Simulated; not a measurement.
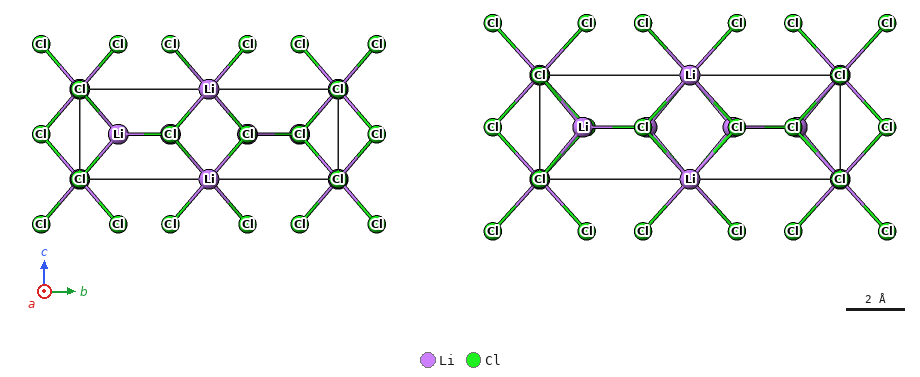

Two geometries of crystalline LiCl (a generated structure, set up in Pbam) (coarse preliminary run), drawn at one scale. One is the start of a relaxation, the other its converged end. Style: ball-and-stick. Shown: the cell of the calculation, along the a axis.

Computed with an electronic-structure code, DFT PBE, scalar-relativistic, plane waves, PAW. Settings: plane-wave cutoff 420 eV; k-point mesh 4 × 2 × 6; occupations gaussian; smearing width 0.1 eV; no spin polarisation; cell and atoms relaxed; force threshold 0.04 eV/Å; at most 70 steps.

Which geometry has the lower energy?

The right one is the relaxed one. Over 4 accepted moves (5 points after the start) the energy falls by 277 meV per atom. Largest force component: 1.3 eV/Å at the start, 0.0097 eV/Å at the end. Pressure: 17.15 GPa at the start and 0.07 GPa at the end. The SCF was repeated once at an unchanged geometry on a basis and grid sized afresh for the cell, which shifted the energy by 1.6 meV per atom at most. The largest moves relative to the cell, 0.19 Å, are those of Cl atoms. Largest moves by element: Cl 0.19 Å, Li 0.06 Å. The volume changes by +35.7 %, with a 6.553 → 6.616 Å (+1.0 %), b 9.038 → 10.507 Å (+16.3 %), c 3.149 → 3.641 Å (+15.6 %). Among the contacts that change: Cl–Li 2.149 → 2.483 Å, Cl–Li 2.149 → 2.428 Å, Cl–Li 2.137 → 2.345 Å, Cl–Li 2.151 → 2.321 Å. Bond angles that change, for instance: Cl–Li–Cl 122.0° → 111.2°, Li–Cl–Li 113.0° → 122.3°, Li–Cl–Li 105.4° → 97.0°. The space group stays Pbam (No. 55).

The PBE cell relaxation behind this (12 atoms in its input) took 88 s of wall time on one thread of Arm Neoverse V1, with a peak memory of 0.53 GiB. Command: `dft run input.yaml --threads 1 --pin off --max-ram 2560MiB --backend cpu --events-out ev --progress --plain --runs-dir out`. The host was shared, so the time is rough. The program was a development build.
